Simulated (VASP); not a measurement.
## Geometry relaxation of Al₂SiF₂ (part 1 of 4)

Al₂SiF₂ (P4/mmm, 5 atoms in the cell), computed with Kohn-Sham DFT of a periodic cell, PBE, VASP PAW PBE potentials, recommended, no spin polarisation (VASP 6.6.1).

The structure was built on a prototype by a generator; it need not be a known phase. The run did not end well.

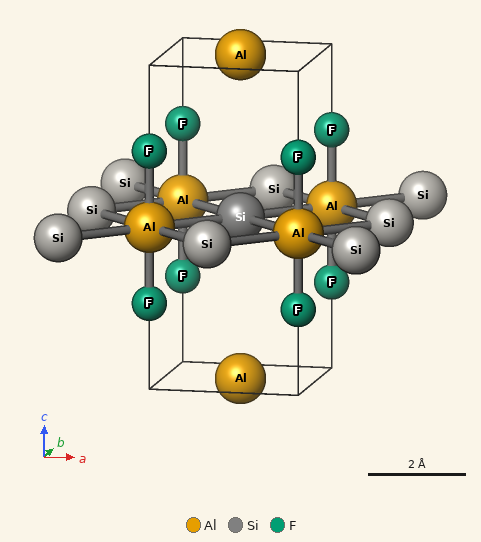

The starting structure (ball-and-stick view of the cell of the calculation, seen slightly off an axis; neighbours outside the cell are drawn fainter).

### INCAR
```
PREC = Normal ; ENCUT = 520
EDIFF = 1E-4 ; ISMEAR = 0
SIGMA = 0.15 ; LREAL = False
LASPH = True ; NELM = 60
ALGO = Fast ; ISIF = 3
LWAVE = False ; LCHARG = False
GGA = PE ; IBRION = 2
NSW = 24 ; EDIFFG = -0.08
```

### KPOINTS
```
Automatic mesh
0
Gamma
  4 4 2
```

### POSCAR
```
Al2SiF2
1.0
    3.1690093500      0.0000000000      0.0000000000
    0.0000000000      3.1690093500      0.0000000000
    0.0000000000      0.0000000000      6.8425653700
Al Si F
2 1 2
Direct
    0.5000000000      0.5000000000      0.0000000000
    0.0000000000      0.0000000000      0.5000000000
    0.5000000000      0.5000000000      0.5000000000
    0.0000000000      0.0000000000      0.2649915100
    0.0000000000      0.0000000000      0.7350084900
```

Launched with:
```bash
cat potpaw_PBE.64/Al/POTCAR potpaw_PBE.64/Si/POTCAR potpaw_PBE.64/F/POTCAR > POTCAR
mpirun -np 1 vasp_std > vasp.out
```

### OSZICAR
```
N       E                     dE             d eps       ncg     rms          rms(c)
DAV:   1     0.126286405671E+03    0.12629E+03   -0.12332E+04   384   0.135E+03
DAV:   2    -0.132366299013E+02   -0.13952E+03   -0.13741E+03   512   0.269E+02
DAV:   3    -0.207028931005E+02   -0.74663E+01   -0.74506E+01   440   0.693E+01
DAV:   4    -0.207597431010E+02   -0.56850E-01   -0.56845E-01   512   0.660E+00
DAV:   5    -0.207603765583E+02   -0.63346E-03   -0.63345E-03   480   0.652E-01    0.903E+00
RMM:   6    -0.183959417959E+02    0.23644E+01   -0.64531E+00   386   0.184E+01    0.353E+00
RMM:   7    -0.183575258211E+02    0.38416E-01   -0.58953E-01   391   0.450E+00    0.213E+00
RMM:   8    -0.183336799231E+02    0.23846E-01   -0.17508E-01   386   0.290E+00    0.320E-01
RMM:   9    -0.183333619219E+02    0.31800E-03   -0.25713E-02   397   0.991E-01    0.152E-01
RMM:  10    -0.183334008599E+02   -0.38938E-04   -0.68984E-03   387   0.566E-01    0.105E-01
RMM:  11    -0.183334904307E+02   -0.89571E-04   -0.10345E-03   338   0.216E-01    0.462E-02
RMM:  12    -0.183335309649E+02   -0.40534E-04   -0.25201E-04   250   0.126E-01
   1 F= -.18333531E+02 E0= -.18322218E+02  d E =-.183335E+02
       N       E                     dE             d eps       ncg     rms          rms(c)
DAV:   1    -0.372297140572E+02   -0.18896E+02   -0.11806E+03   384   0.274E+02    0.302E+01
RMM:   2    -0.217201746827E+02    0.15510E+02   -0.47157E+01   397   0.573E+01    0.133E+01
RMM:   3    -0.219557100497E+02   -0.23554E+00   -0.37843E+01   392   0.400E+01    0.123E+01
RMM:   4    -0.213487096997E+02    0.60700E+00   -0.36663E+00   392   0.109E+01    0.979E+00
RMM:   5    -0.205966813465E+02    0.75203E+00   -0.18921E+01   478   0.293E+01    0.688E+00
RMM:   6    -0.196799395250E+02    0.91674E+00   -0.30841E+00   388   0.122E+01    0.918E-01
RMM:   7    -0.197012409373E+02   -0.21301E-01   -0.40667E-01   388   0.374E+00    0.468E-01
RMM:   8    -0.197089367216E+02   -0.76958E-02   -0.79736E-02   404   0.155E+00    0.660E-01
RMM:   9    -0.197002654043E+02    0.86713E-02   -0.20172E-02   388   0.102E+00    0.202E-01
RMM:  10    -0.196998355845E+02    0.42982E-03   -0.44702E-03   390   0.436E-01    0.101E-01
RMM:  11    -0.196999170293E+02   -0.81445E-04   -0.74881E-04   316   0.151E-01
   2 F= -.19699917E+02 E0= -.19683620E+02  d E =-.136639E+01
       N       E                     dE             d eps       ncg     rms          rms(c)
DAV:   1    -0.286068864184E+02   -0.89071E+01   -0.30247E+02   384   0.169E+02    0.255E+01
RMM:   2    -0.220942582320E+02    0.65126E+01   -0.74303E+01   387   0.625E+01    0.598E+00
RMM:   3    -0.209072585534E+02    0.11870E+01   -0.31419E+00   385   0.135E+01    0.317E+00
RMM:   4    -0.208289349292E+02    0.78324E-01   -0.46580E+00   389   0.150E+01    0.427E+00
RMM:   5    -0.205164015076E+02    0.31253E+00   -0.89982E-01   386   0.710E+00    0.991E-01
RMM:   6    -0.205400101183E+02   -0.23609E-01   -0.43717E-01   388   0.481E+00    0.990E-01
RMM:   7    -0.205222502111E+02    0.17760E-01   -0.41213E-02   386   0.155E+00    0.401E-01
RMM:   8    -0.205198453267E+02    0.24049E-02   -0.24778E-02   389   0.110E+00    0.723E-02
RMM:   9    -0.205198287851E+02    0.16542E-04   -0.13727E-03   379   0.272E-01    0.251E-02
RMM:  10    -0.205198616609E+02   -0.32876E-04   -0.28176E-04   261   0.969E-02
   3 F= -.20519862E+02 E0= -.20509637E+02  d E =-.218633E+01
       N       E                     dE             d eps       ncg     rms          rms(c)
DAV:   1    -0.205247573592E+02   -0.49286E-02   -0.17690E-01   424   0.401E+00    0.561E-01
RMM:   2    -0.205202132995E+02    0.45441E-02   -0.27620E-02   386   0.123E+00    0.699E-02
RMM:   3    -0.205201264232E+02    0.86876E-04   -0.13619E-03   358   0.264E-01    0.355E-02
RMM:   4    -0.205200952174E+02    0.31206E-04   -0.31022E-04   250   0.145E-01
   4 F= -.20520095E+02 E0= -.20509891E+02  d E =-.218656E+01
       N       E                     dE             d eps       ncg     rms          rms(c)
DAV:   1    -0.214581707434E+02   -0.93804E+00   -0.32488E+01   384   0.531E+01    0.565E+00
RMM:   2    -0.209346054944E+02    0.52357E+00   -0.12533E+00   387   0.892E+00    0.229E+00
RMM:   3    -0.208783760803E+02    0.56229E-01   -0.21560E-01   386   0.327E+00    0.104E+00
RMM:   4    -0.208645485686E+02    0.13828E-01   -0.85514E-02   386   0.248E+00    0.490E-01
RMM:   5    -0.208596029682E+02    0.49456E-02   -0.16778E-02   388   0.942E-01    0.122E-01
RMM:   6    -0.208608114688E+02   -0.12085E-02   -0.12066E-02   389   0.743E-01    0.202E-01
RMM:   7    -0.208599991954E+02    0.81227E-03   -0.40380E-03   377   0.478E-01    0.126E-02
RMM:   8    -0.208600218095E+02   -0.22614E-04   -0.23613E-04   236   0.118E-01
   5 F= -.20860022E+02 E0= -.20845137E+02  d E =-.339927E+00
       N       E                     dE             d eps       ncg     rms          rms(c)
DAV:   1    -0.221035820304E+02   -0.12436E+01   -0.61945E+01   384   0.728E+01    0.735E+00
RMM:   2    -0.212236465423E+02    0.87994E+00   -0.17703E+00   387   0.109E+01    0.329E+00
RMM:   3    -0.210948602330E+02    0.12879E+00   -0.63206E-01   387   0.555E+00    0.140E+00
RMM:   4    -0.211077009241E+02   -0.12841E-01   -0.55946E-01   386   0.577E+00    0.149E+00
RMM:   5    -0.210554186602E+02    0.52282E-01   -0.15218E-01   384   0.282E+00    0.242E-01
RMM:   6    -0.210594472845E+02   -0.40286E-02   -0.53373E-02   386   0.162E+00    0.317E-01
RMM:   7    -0.210577420247E+02    0.17053E-02   -0.41671E-03   384   0.498E-01    0.157E-01
RMM:   8    -0.210573929769E+02    0.34905E-03   -0.21216E-03   377   0.352E-01    0.340E-02
RMM:   9    -0.210574075666E+02   -0.14590E-04   -0.40139E-04   285   0.144E-01
   6 F= -.21057408E+02 E0= -.21050991E+02  d E =-.537312E+00
       N       E                     dE             d eps       ncg     rms          rms(c)
DAV:   1    -0.217369669031E+02   -0.67957E+00   -0.10780E+02   384   0.979E+01    0.607E+00
RMM:   2    -0.214890806397E+02    0.24789E+00   -0.29208E+00   387   0.140E+01    0.280E+00
RMM:   3    -0.213868363680E+02    0.10224E+00   -0.20538E-01   389   0.404E+00    0.132E+00
RMM:   4    -0.213591477982E+02    0.27689E-01   -0.89625E-02   387   0.243E+00    0.219E-01
RMM:   5    -0.213589790241E+02    0.16877E-03   -0.90746E-03   393   0.792E-01    0.117E-01
RMM:   6    -0.213592995416E+02   -0.32052E-03   -0.36037E-03   387   0.431E-01    0.833E-02
RMM:   7    -0.213591294716E+02    0.17007E-03   -0.90701E-04   381   0.234E-01    0.281E-02
RMM:   8    -0.213591646934E+02   -0.35222E-04   -0.24030E-04   241   0.119E-01
   7 F= -.21359165E+02 E0= -.21359081E+02  d E =-.301757E+00
       N       E                     dE             d eps       ncg     rms          rms(c)
DAV:   1    -0.228661172233E+02   -0.15070E+01   -0.38116E+02   416   0.184E+02    0.124E+01
RMM:   2    -0.218040515170E+02    0.10621E+01   -0.12161E+01   387   0.281E+01    0.581E+00
RMM:   3    -0.214052238395E+02    0.39883E+00   -0.76715E-01   388   0.792E+00    0.292E+00
RMM:   4    -0.212834918647E+02    0.12173E+00   -0.44509E-01   387   0.558E+00    0.583E-01
RMM:   5    -0.212786837037E+02    0.48082E-02   -0.38920E-02   387   0.176E+00    0.272E-01
RMM:   6    -0.212804279192E+02   -0.17442E-02   -0.26145E-02   389   0.120E+00    0.269E-01
RMM:   7    -0.212789735076E+02    0.14544E-02   -0.10445E-02   390   0.776E-01    0.843E-02
RMM:   8    -0.212790582022E+02   -0.84695E-04   -0.77231E-04   354   0.215E-01
   8 F= -.21279058E+02 E0= -.21279056E+02  d E =-.221651E+00
       N       E                     dE             d eps       ncg     rms          rms(c)
DAV:   1    -0.220449226258E+02   -0.76595E+00   -0.10818E+02   384   0.964E+01    0.643E+00
RMM:   2    -0.215924721692E+02    0.45245E+00   -0.16586E+00   394   0.117E+01    0.315E+00
RMM:   3    -0.214579254015E+02    0.13455E+00   -0.67161E-01   391   0.658E+00    0.931E-01
RMM:   4    -0.214408037364E+02    0.17122E-01   -0.13055E-01   394   0.284E+00    0.468E-01
RMM:   5    -0.214390312692E+02    0.17725E-02   -0.16934E-02   395   0.100E+00    0.256E-01
RMM:   6    -0.214385790102E+02    0.45226E-03   -0.13356E-02   389   0.876E-01    0.167E-01
RMM:   7    -0.214381016907E+02    0.47732E-03   -0.18281E-03   380   0.326E-01    0.478E-02
RMM:   8    -0.214381062630E+02   -0.45723E-05   -0.62926E-04   333   0.187E-01
   9 F= -.21438106E+02 E0= -.21438104E+02  d E =-.380699E+00
       N       E                     dE             d eps       ncg     rms          rms(c)
DAV:   1    -0.215641791491E+02   -0.12608E+00   -0.14187E+01   392   0.358E+01    0.139E+00
RMM:   2    -0.215690369848E+02   -0.48578E-02   -0.33921E-01   391   0.483E+00    0.528E-01
RMM:   3    -0.215649772809E+02    0.40597E-02   -0.26573E-02   390   0.145E+00    0.257E-01
RMM:   4    -0.215637911008E+02    0.11862E-02   -0.62723E-03   395   0.631E-01    0.722E-02
RMM:   5    -0.215637984700E+02   -0.73691E-05   -0.65080E-04   337   0.223E-01
  10 F= -.21563798E+02 E0= -.21563798E+02  d E =-.125692E+00
       N       E                     dE             d eps       ncg     rms          rms(c)
DAV:   1    -0.218197433950E+02   -0.25595E+00   -0.12723E+02   384   0.106E+02    0.434E+00
RMM:   2    -0.218570994992E+02   -0.37356E-01   -0.35116E+00   389   0.155E+01    0.170E+00
RMM:   3    -0.218172409887E+02    0.39859E-01   -0.21346E-01   387   0.423E+00    0.982E-01
RMM:   4    -0.218009382462E+02    0.16303E-01   -0.93410E-02   391   0.241E+00    0.310E-01
RMM:   5    -0.217995581593E+02    0.13801E-02   -0.98488E-03   389   0.850E-01    0.152E-01
RMM:   6    -0.217999257457E+02   -0.36759E-03   -0.69702E-03   383   0.599E-01    0.147E-01
RMM:   7    -0.217995944032E+02    0.33134E-03   -0.34071E-03   381   0.435E-01    0.667E-02
RMM:   8    -0.217996190212E+02   -0.24618E-04   -0.24224E-04   244   0.119E-01
  11 F= -.21799619E+02 E0= -.21799619E+02  d E =-.361513E+00
       N       E                     dE             d eps       ncg     rms          rms(c)
DAV:   1    -0.210105164066E+02    0.78908E+00   -0.51000E+02   384   0.209E+02    0.901E+00
RMM:   2    -0.213336742369E+02   -0.32316E+00   -0.16682E+01   388   0.328E+01    0.415E+00
RMM:   3    -0.211409867523E+02    0.19269E+00   -0.89943E-01   388   0.868E+00    0.256E+00
RMM:   4    -0.210690082855E+02    0.71978E-01   -0.77301E-01   386   0.673E+00    0.115E+00
RMM:   5    -0.210409322292E+02    0.28076E-01   -0.71589E-02   386   0.224E+00    0.491E-01
RMM:   6    -0.210435652633E+02   -0.26330E-02   -0.11505E-01   391   0.238E+00    0.530E-01
RMM:   7    -0.210377004178E+02    0.58648E-02   -0.27584E-02   386   0.123E+00    0.762E-02
RMM:   8    -0.210379714333E+02   -0.27102E-03   -0.24696E-03   381   0.385E-01    0.706E-02
RMM:   9    -0.210378949366E+02    0.76497E-04   -0.43507E-04   301   0.170E-01
  12 F= -.21037895E+02 E0= -.21037695E+02  d E =0.400211E+00
       N       E                     dE             d eps       ncg     rms          rms(c)
DAV:   1    -0.214723274441E+02   -0.43436E+00   -0.42486E+02   384   0.191E+02    0.681E+00
RMM:   2    -0.219723098378E+02   -0.49998E+00   -0.90596E+00   390   0.266E+01    0.388E+00
RMM:   3    -0.217917466488E+02    0.18056E+00   -0.90264E-01   390   0.888E+00    0.135E+00
RMM:   4    -0.217832908141E+02    0.84558E-02   -0.19004E-01   396   0.363E+00    0.660E-01
RMM:   5    -0.217860385373E+02   -0.27477E-02   -0.13101E-01   390   0.269E+00    0.668E-01
RMM:   6    -0.217765585227E+02    0.94800E-02   -0.33946E-02   387   0.138E+00    0.202E-01
RMM:   7    -0.217774552053E+02   -0.89668E-03   -0.10559E-02   389   0.764E-01    0.167E-01
RMM:   8    -0.217768978464E+02    0.55736E-03   -0.30274E-03   380   0.435E-01    0.636E-02
RMM:   9    -0.217770444365E+02   -0.14659E-03   -0.88774E-04   354   0.216E-01    0.788E-02
RMM:  10    -0.217769049435E+02    0.13949E-03   -0.38224E-04   289   0.147E-01    0.197E-02
RMM:  11    -0.217769079997E+02   -0.30563E-05   -0.10579E-04   195   0.743E-02
  13 F= -.21776908E+02 E0= -.21776908E+02  d E =-.338802E+00
       N       E                     dE             d eps       ncg     rms          rms(c)
DAV:   1    -0.217532628372E+02    0.23642E-01   -0.70674E+01   384   0.797E+01    0.332E+00
RMM:   2    -0.217669781072E+02   -0.13715E-01   -0.18467E+00   389   0.113E+01    0.132E+00
RMM:   3    -0.217442250427E+02    0.22753E-01   -0.11524E-01   389   0.311E+00    0.713E-01
RMM:   4    -0.217359354507E+02    0.82896E-02   -0.41289E-02   390   0.164E+00    0.182E-01
RMM:   5    -0.217356408450E+02    0.29461E-03   -0.43590E-03   392   0.579E-01    0.106E-01
RMM:   6    -0.217357744476E+02   -0.13360E-03   -0.26181E-03   385   0.365E-01    0.863E-02
RMM:   7    -0.217356633019E+02    0.11115E-03   -0.11473E-03   375   0.255E-01    0.452E-02
RMM:   8    -0.217356782521E+02   -0.14950E-04   -0.10491E-04   205   0.789E-02
  14 F= -.21735678E+02 E0= -.21735676E+02  d E =-.297572E+00
       N       E                     dE             d eps       ncg     rms          rms(c)
DAV:   1    -0.217901548032E+02   -0.54492E-01   -0.30948E+01   384   0.528E+01    0.206E+00
RMM:   2    -0.217970925593E+02   -0.69378E-02   -0.59800E-01   392   0.664E+00    0.908E-01
RMM:   3    -0.217870214277E+02    0.10071E-01   -0.73077E-02   389   0.241E+00    0.290E-01
RMM:   4    -0.217857275115E+02    0.12939E-02   -0.95317E-03   400   0.794E-01    0.147E-01
RMM:   5    -0.217856138963E+02    0.11362E-03   -0.18180E-03   381   0.346E-01    0.853E-02
RMM:   6    -0.217856341912E+02   -0.20295E-04   -0.10029E-03   359   0.238E-01    0.552E-02
RMM:   7    -0.217855877810E+02    0.46410E-04   -0.19877E-04   221   0.109E-01
  15 F= -.21785588E+02 E0= -.21785587E+02  d E =-.347482E+00
       N       E                     dE             d eps       ncg     rms          rms(c)
DAV:   1    -0.218866799633E+02   -0.10105E+00   -0.12753E+00   400   0.104E+01    0.874E-01
RMM:   2    -0.218779167011E+02    0.87633E-02   -0.18611E-02   388   0.115E+00    0.502E-01
RMM:   3    -0.218732215973E+02    0.46951E-02   -0.61445E-03   386   0.639E-01    0.448E-02
RMM:   4    -0.218732534837E+02   -0.31886E-04   -0.70637E-04   333   0.225E-01
  16 F= -.21873253E+02 E0= -.21873253E+02  d E =-.876657E-01
       N       E                     dE             d eps       ncg     rms          rms(c)
DAV:   1    -0.221191781226E+02   -0.24596E+00   -0.11222E+01   384   0.308E+01    0.257E+00
RMM:   2    -0.220415205492E+02    0.77658E-01   -0.16266E-01   387   0.349E+00    0.147E+00
RMM:   3    -0.220012985913E+02    0.40222E-01   -0.50385E-02   386   0.184E+00    0.159E-01
RMM:   4    -0.220014251443E+02   -0.12655E-03   -0.63664E-03   388   0.682E-01    0.716E-02
RMM:   5    -0.220015091356E+02   -0.83991E-04   -0.77664E-04   338   0.212E-01
  17 F= -.22001509E+02 E0= -.22001509E+02  d E =-.215921E+00
       N       E                     dE             d eps       ncg     rms          rms(c)
DAV:   1    -0.220109012998E+02   -0.94762E-02   -0.42945E-01   400   0.602E+00    0.504E-01
RMM:   2    -0.220078944931E+02    0.30068E-02   -0.63378E-03   387   0.687E-01    0.289E-01
RMM:   3    -0.220063719243E+02    0.15226E-02   -0.20958E-03   386   0.370E-01    0.355E-02
RMM:   4    -0.220063694351E+02    0.24892E-05   -0.26259E-04   233   0.139E-01
  18 F= -.22006369E+02 E0= -.22006369E+02  d E =-.220782E+00
       N       E                     dE             d eps       ncg     rms          rms(c)
DAV:   1    -0.220603423762E+02   -0.53970E-01   -0.64810E-01   392   0.774E+00    0.145E+00
RMM:   2    -0.220277788662E+02    0.32564E-01   -0.16257E-01   384   0.306E+00    0.184E-01
RMM:   3    -0.220278706338E+02   -0.91768E-04   -0.84909E-03   385   0.629E-01    0.996E-02
RMM:   4    -0.220276062582E+02    0.26438E-03   -0.16239E-03   386   0.348E-01    0.508E-02
RMM:   5    -0.220275887176E+02    0.17541E-04   -0.36883E-04   245   0.128E-01
  19 F= -.22027589E+02 E0= -.22027588E+02  d E =-.212193E-01
       N       E                     dE             d eps       ncg     rms          rms(c)
DAV:   1    -0.222440838343E+02   -0.21648E+00   -0.38623E+00   384   0.190E+01    0.356E+00
RMM:   2    -0.220509459316E+02    0.19314E+00   -0.98058E-01   384   0.756E+00    0.460E-01
RMM:   3    -0.220509469285E+02   -0.99690E-06   -0.48369E-02   387   0.155E+00    0.249E-01
RMM:   4    -0.220493239034E+02    0.16230E-02   -0.99837E-03   386   0.873E-01    0.133E-01
RMM:   5    -0.220491575959E+02    0.16631E-03   -0.21659E-03   383   0.323E-01    0.497E-02
RMM:   6    -0.220492246916E+02   -0.67096E-04   -0.52296E-04   266   0.146E-01
  20 F= -.22049225E+02 E0= -.22049224E+02  d E =-.428553E-01
       N       E                     dE             d eps       ncg     rms          rms(c)
DAV:   1    -0.220512780516E+02   -0.21205E-02   -0.42458E-02   400   0.198E+00    0.388E-01
RMM:   2    -0.220489363374E+02    0.23417E-02   -0.11357E-02   373   0.809E-01    0.523E-02
RMM:   3    -0.220489463731E+02   -0.10036E-04   -0.62652E-04   282   0.169E-01
  21 F= -.22048946E+02 E0= -.22048946E+02  d E =-.425769E-01
       N       E                     dE             d eps       ncg     rms          rms(c)
DAV:   1    -0.220496423623E+02   -0.70602E-03   -0.11354E-02   392   0.984E-01    0.183E-01
RMM:   2    -0.220491270428E+02    0.51532E-03   -0.25665E-03   356   0.385E-01    0.250E-02
RMM:   3    -0.220491265623E+02    0.48050E-06   -0.13295E-04   193   0.783E-02
  22 F= -.22049127E+02 E0= -.22049126E+02  d E =-.427571E-01
       N       E                     dE             d eps       ncg     rms          rms(c)
DAV:   1    -0.220514722182E+02   -0.23452E-02   -0.40178E-01   384   0.609E+00    0.218E-01
RMM:   2    -0.220517373222E+02   -0.26510E-03   -0.11597E-02   379   0.895E-01    0.479E-02
RMM:   3    -0.220517121892E+02    0.25133E-04   -0.65657E-04   313   0.228E-01
  23 F= -.22051712E+02 E0= -.22051711E+02  d E =-.258563E-02
       N       E                     dE             d eps       ncg     rms          rms(c)
DAV:   1    -0.220529644774E+02   -0.12272E-02   -0.13458E+00   400   0.111E+01    0.399E-01
RMM:   2    -0.220537779451E+02   -0.81347E-03   -0.39032E-02   380   0.164E+00    0.891E-02
RMM:   3    -0.220536902031E+02    0.87742E-04   -0.21732E-03   351   0.414E-01    0.550E-02
RMM:   4    -0.220536264898E+02    0.63713E-04   -0.52966E-04   336   0.189E-01
  24 F= -.22053626E+02 E0= -.22053624E+02  d E =-.449993E-02
```

Timing: the PBE cell relaxation behind this (5 atoms in its input) lasted 46 s of wall time on one MPI rank of Intel Xeon 6975P-C (Granite Rapids). The host was shared with other jobs, which can slow a run.
